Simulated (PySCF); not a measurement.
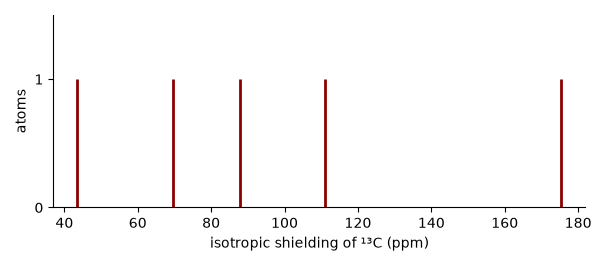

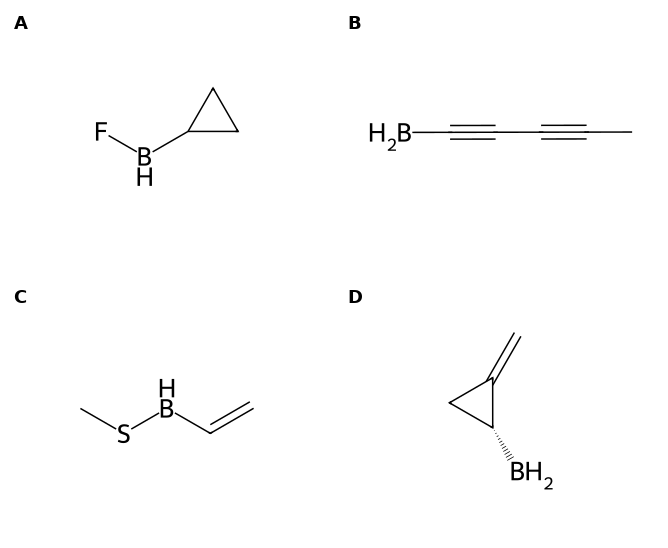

The sticks are computed shieldings of one of the molecules, for one fixed geometry (PBE0-D3(BJ)/def2-SVP) with near-equal lines merged to their mean. Low shielding means a high chemical shift. Method: GIAO OPBE/pcSseg-2 NMR shielding, non-relativistic, gas phase (PySCF 2.14.0).

### Match the spectrum to a structure.

B, `BC#CC#CC`. Its 5 C atoms give lines at 43.5, 69.7, 87.9, 110.9, 175.4 ppm.

Run times: 4 timed runs behind this (OPBE/pcSseg-2 NMR shielding; inputs of 11 to 12 atoms) took 38 to 46 s of wall time each, on one thread of Arm Neoverse V1 or Arm Neoverse V2. The hosts were shared with other jobs, which can slow a run.
